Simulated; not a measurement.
```sh
dft run in.yaml --threads 2 --pin off --events-out ev --progress --plain --max-ram 4352MiB
```

```yaml
crystal:
  periodic: [false, false, false]
  atoms:
    - {symbol: O, position_ang: [0.030385, -1.190885, 1.584992]}
    - {symbol: C, position_ang: [-0.210077, -0.319199, 0.606967]}
    - {symbol: Si, position_ang: [-0.674100, 0.909789, -0.428497]}
    - {symbol: H, position_ang: [-0.067872, -0.754826, -0.505477]}
    - {symbol: H, position_ang: [0.945196, -1.114035, 1.879407]}
basis:
  gaussian: {orbitals: def2-TZVPP}
hamiltonian: {xc: pbe, dispersion: d4}
```

Work out the structure from the coordinates.

The molecule is CH₂OSi. Coordination: 1 O bent; 1 C T-shaped.

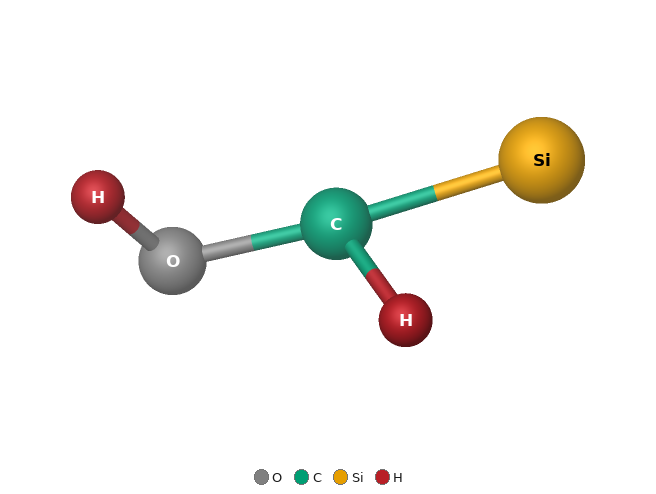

Time and hardware: the PBE-D4/def2-TZVPP run behind this (5 atoms in its input) took 1.1 s of wall time on 2 threads of Arm Neoverse V2. The host was shared, so the time is rough. The program was a development build.
